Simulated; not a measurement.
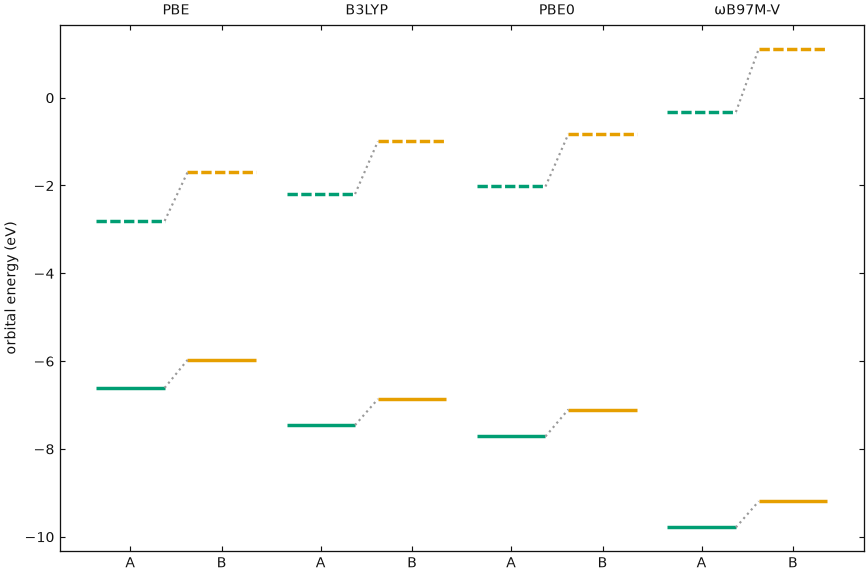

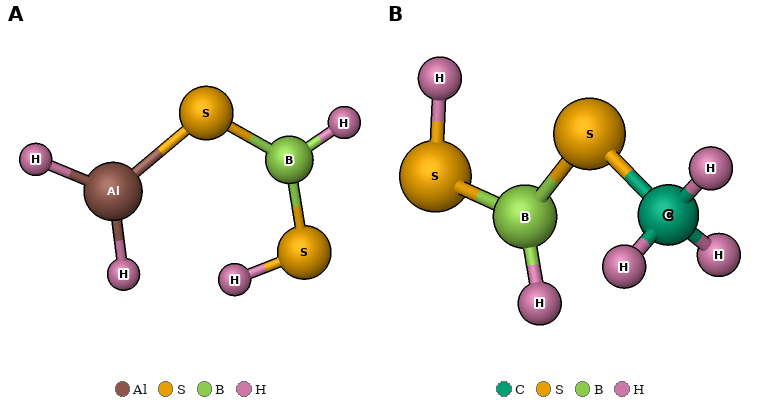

One change: A, AlBH₄S₂ (SMILES [AlH2][S]BS), becomes B, CH₅BS₂ (SMILES CSBS). AlH₂ on S is replaced by CH₃. HOMO (solid) and LUMO (dashed) computed in def2-TZVPP at PBE0-D4/def2-TZVP geometries, both minima by their frequencies, gas phase. Empty levels above zero depend strongly on the basis.

Question: What does the change do to HOMO and LUMO?

Answer: PBE: the HOMO rises by 0.64 eV, the LUMO rises by 1.11 eV, and the separation goes from 3.80 to 4.27 eV. B3LYP: the HOMO rises by 0.59 eV, the LUMO rises by 1.20 eV, and the separation goes from 5.26 to 5.87 eV. PBE0: the HOMO rises by 0.61 eV, the LUMO rises by 1.19 eV, and the separation goes from 5.69 to 6.27 eV. ωB97M-V: the HOMO rises by 0.59 eV, the LUMO rises by 1.44 eV, and the separation goes from 9.46 to 10.31 eV.

Question: Do the functionals agree on the effect?

Answer: They agree on the direction for both levels; the HOMO shift lies between 0.59 and 0.64 eV and the LUMO shift between 1.11 and 1.44 eV, while the separations themselves differ by up to 6.0 eV between functionals.

Caveats: one conformer of each flexible molecule.
